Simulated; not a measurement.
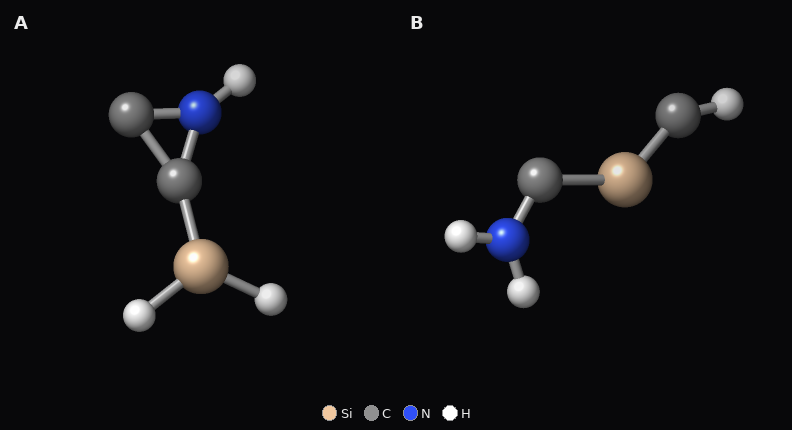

2 stationary structures of one formula. Geometries: PBE0-D4/def2-TZVP. Electronic energies: RHF-CCSD(T) (frozen core)/def2-TZVPP, without zero-point energy. No frequency run is at hand to confirm each as a minimum. Each is one conformer, not always the lowest.

### Rank them by energy, lowest first.

A is lowest (C1); B lies 4.8 kcal/mol above it (Cs).

Give E(B) − E(A) in kcal/mol at these levels too: B3LYP-D4/def2-TZVPP; PBE0-D4/def2-TZVP; PBE0-D4/def2-TZVPP; r2SCAN-D4/def2-TZVPP; PBE-D4/def2-TZVPP; RHF-CCSD(T) (frozen core)/def2-TZVPP; ωB97M-V/def2-TZVPP.

```json
{"level": "B3LYP-D4/def2-TZVPP", "E(B) − E(A) (kcal/mol)": "+7.5"}
{"level": "PBE0-D4/def2-TZVP", "E(B) − E(A) (kcal/mol)": "+12.4"}
{"level": "PBE0-D4/def2-TZVPP", "E(B) − E(A) (kcal/mol)": "+11.8"}
{"level": "r2SCAN-D4/def2-TZVPP", "E(B) − E(A) (kcal/mol)": "+6.6"}
{"level": "PBE-D4/def2-TZVPP", "E(B) − E(A) (kcal/mol)": "+4.3"}
{"level": "RHF-CCSD(T) (frozen core)/def2-TZVPP", "E(B) − E(A) (kcal/mol)": "+4.8"}
{"level": "ωB97M-V/def2-TZVPP", "E(B) − E(A) (kcal/mol)": "+14.6"}
```

Time and hardware: 14 timed runs behind this (inputs of 7 atoms) needed 1.4 s to 1.7 min of wall time each (median 3.9 s), on 2 threads of Arm Neoverse V2 or Intel Xeon Platinum 8175M. The hosts were shared, and the program was a development build.
